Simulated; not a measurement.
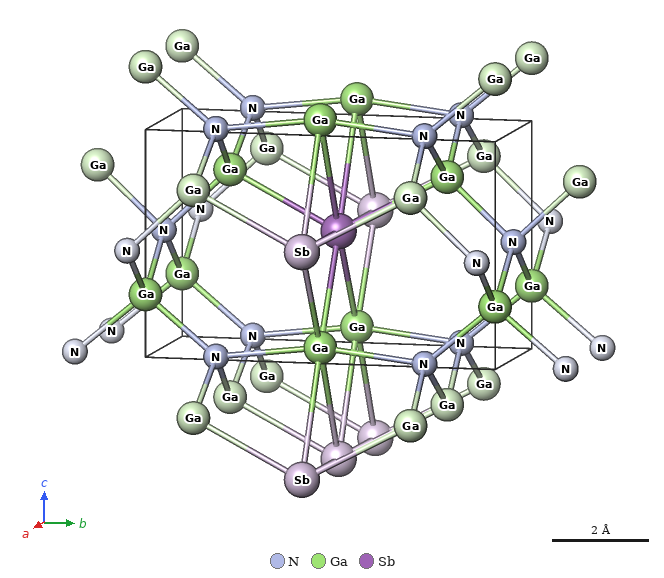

An orthographic ball-and-stick view of the structure, slightly off an axis. The wireframe shows the conventional unit cell. The bonded neighbours beyond the faces are included, in fainter colours.

Ga4SbN3, space group Pmm2 (No. 25), a = 3.193 Å, b = 7.563 Å, c = 4.829 Å, α = 90.00°, β = 90.00°, γ = 90.00°. The starting point was a structure type filled with these elements by a generator (whether the compound takes this form wasn't checked). Earlier steps of the study, as a rule a relaxation of our own, may have changed the cell and positions, so they can lie some per cent off the listed ones. It went into a calculation with the program.

This one geometry was computed with an electronic-structure code (DFT, plane waves, PAW) at three levels of theory: r2SCAN, PBE and PBE with spin-orbit coupling. It was relaxed beforehand with r2SCAN.

**Which level gives the highest pressure at this volume, and what does that say about its equilibrium volume?**

Highest: PBE (4.4 GPa) and PBE with spin-orbit coupling (4.3 GPa), which points to the largest equilibrium volume. Lowest, with the smallest volume: r2SCAN (0.0 GPa). Levels within 0.5 GPa of each other can't be told apart.

**How does the band gap change with the level of theory?**

All levels give a metal, though semilocal functionals underestimate gaps and can close a small one.

**Collect the results in a table.**

| level | cutoff (eV) | k-mesh of the run's cell | gap (eV) | pressure (GPa) |
| --- | --- | --- | --- | --- |
| r2SCAN | 500 | 8×4×6 | metal | 0.0 |
| PBE | 420 | 8×4×6 | metal | 4.4 |
| PBE with spin-orbit coupling | 420 | 8×4×6 | metal | 4.3 |

Gaps are taken on the k-mesh, the band path or extra points of each run.

Cost: 3 timed runs behind this (inputs of 8 atoms) took 5.5 to 26 s of wall time each, on 4 threads of AMD EPYC 9R45 (Zen 5). For example: PBE band structure, 5.5 s; r2SCAN single point, 7.4 s. Launch command: `dft run input.yaml --threads 4 --pin off --max-ram 6451MiB --backend cpu --events-out ev --progress --plain --runs-dir out`. The times give a sense of scale, and aren't a controlled comparison. The hosts were shared, and the program was a development build.
